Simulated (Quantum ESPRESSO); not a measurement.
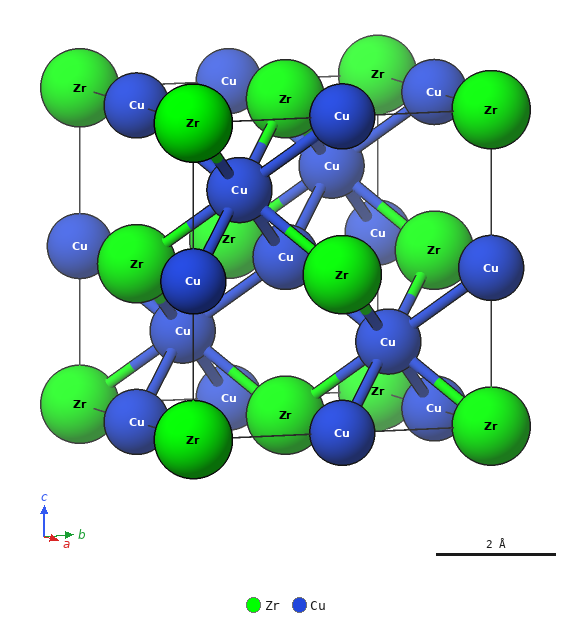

**Figure 1.** The structure as given in the input (ball-and-stick view of the cell 4 times as large as that of the calculation, set on its symmetry axes, seen slightly off an axis). An atom can appear more than once, as a periodic image.

**Run report: ZrCu2, relaxation of cell and atoms**

- system: ZrCu2 (F-43m, 3 atoms in the cell)
- method: Kohn-Sham DFT of a periodic cell, PBE with D3M, GBRV 1.5 PBE (Quantum ESPRESSO 7.5)

The structure was made by swapping elements on the sites of another compound; it need not be a known phase.

Input
```
&CONTROL
  calculation = 'vc-relax'
  prefix = 'pwscf'
  outdir = './tmp'
  pseudo_dir = './pseudo'
  tprnfor = .true.
  tstress = .true.
  disk_io = 'low'
  nstep = 30
  forc_conv_thr = 0.0004
  etot_conv_thr = 1d-05
/
&SYSTEM
  ibrav = 0
  nat = 3
  ntyp = 2
  ecutwfc = 45
  ecutrho = 360
  nbnd = 1
  occupations = 'smearing'
  smearing = 'fd'
  degauss = 0.00367493
  vdw_corr = 'grimme-d3'
  dftd3_version = 5
/
&ELECTRONS
  conv_thr = 6d-10
  electron_maxstep = 100
  mixing_beta = 0.5
/
&IONS
  ion_dynamics = 'bfgs'
/
&CELL
  cell_dynamics = 'bfgs'
  press = 0
  press_conv_thr = 0.3
/
ATOMIC_SPECIES
Zr    91.2240 zr_pbe_v1.uspp.F.UPF
Cu    63.5460 cu_pbe_v1.2.uspp.F.UPF
CELL_PARAMETERS angstrom
   0.0000000000    2.6984386300    2.6984386300
   2.6984386300    0.0000000000    2.6984386300
   2.6984386300    2.6984386300    0.0000000000
ATOMIC_POSITIONS crystal
Zr     0.0000000000    0.0000000000    0.0000000000
Cu     0.7500000000    0.7500000000    0.7500000000
Cu     0.5000000000    0.5000000000    0.5000000000
K_POINTS automatic
9 9 9 0 0 0
```

Launched with:
```bash
OMP_NUM_THREADS=1 pw.x -in pw.in > pw.out
```

Output
```
This program is part of the open-source Quantum ESPRESSO suite
     for quantum simulation of materials; please cite
         "P. Giannozzi et al., J. Phys.:Condens. Matter 21 395502 (2009);
         "P. Giannozzi et al., J. Phys.:Condens. Matter 29 465901 (2017);
         "P. Giannozzi et al., J. Chem. Phys. 152 154105 (2020);
          URL
     in publications or presentations arising from this work. More details at

 %%%%%%%%%%%%%%%%%%%%%%%%%%%%%%%%%%%%%%%%%%%%%%%%%%%%%%%%%%%%%%%%%%%%%%%%%%%%%%
     Error in routine setup (1):
     too few bands
 %%%%%%%%%%%%%%%%%%%%%%%%%%%%%%%%%%%%%%%%%%%%%%%%%%%%%%%%%%%%%%%%%%%%%%%%%%%%%%

     stopping ...
```

What the run reported

- outcome: refused by the program
- space group (tolerance 0.01 Å): F-43m (216)
- hardware: 1 thread of AMD EPYC (Zen 5), 16 GiB of memory available, shared host

Diagnosis

Some settings of this run were drawn to be unusual or wrong (nbnd set to 1). The program refused the input: “setup (1): too few bands”

Time and hardware: the Quantum ESPRESSO run behind this (3 atoms in its input) lasted 0.11 s of wall time on one thread of AMD EPYC 9R45 (Zen 5). The machine was shared, so the time is rough.
